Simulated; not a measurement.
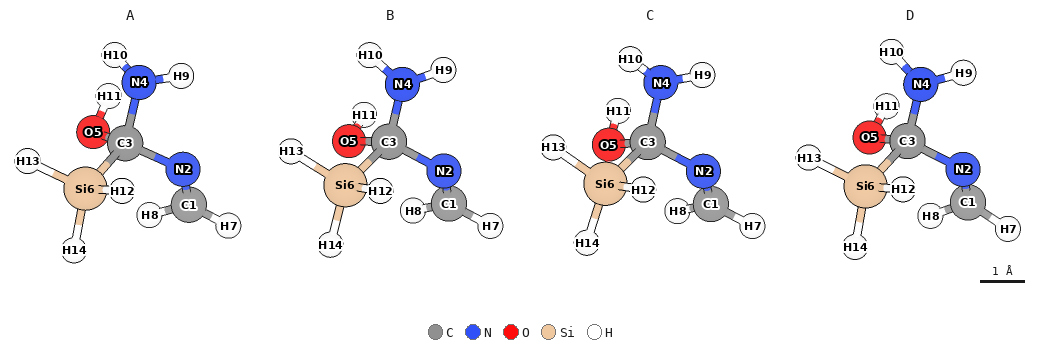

4 geometries from one relaxation of C2H8N2OSi, in shuffled order. A ball-and-stick model, seen from a free direction.

The run prepares an end point of a later path (inversion) calculation, from a guessed geometry.

Computed with RKS PBE0/6-31G. Set-up: no spin polarisation; force threshold 0.015 eV/Å; at most 40 steps.

Order the frames from highest to lowest energy.

Answer. A, D, B, C. They are steps 0, 2, 5, 14, at +23.8 kcal/mol, +8.67 kcal/mol, +2.55 kcal/mol relative to the last. The energy falls by 23.8 kcal/mol in 13 accepted moves (14 points after the start). Largest force component: 2.8 eV/Å at the start, 0.0038 eV/Å at the end. The line search rejected the trial step at point 11 of the run. H10 moves most after the best rigid fit: 0.76 Å. Largest moves by element: H 0.76 Å, O 0.31 Å, N 0.29 Å, Si 0.12 Å, C 0.08 Å. Some distances before and after: C3–N4 1.544 → 1.433 Å, C3–O5 1.393 → 1.449 Å, O5–H11 0.936 → 0.982 Å, C1–H8 1.138 → 1.092 Å. Among the angles between lasting bonds that change: C3–N4–H10 104.3° → 117.5°, O5–C3–Si6 116.4° → 103.6°, C3–N4–H9 104.6° → 115.0°. The run took of the order of 70 core-seconds on a shared host.
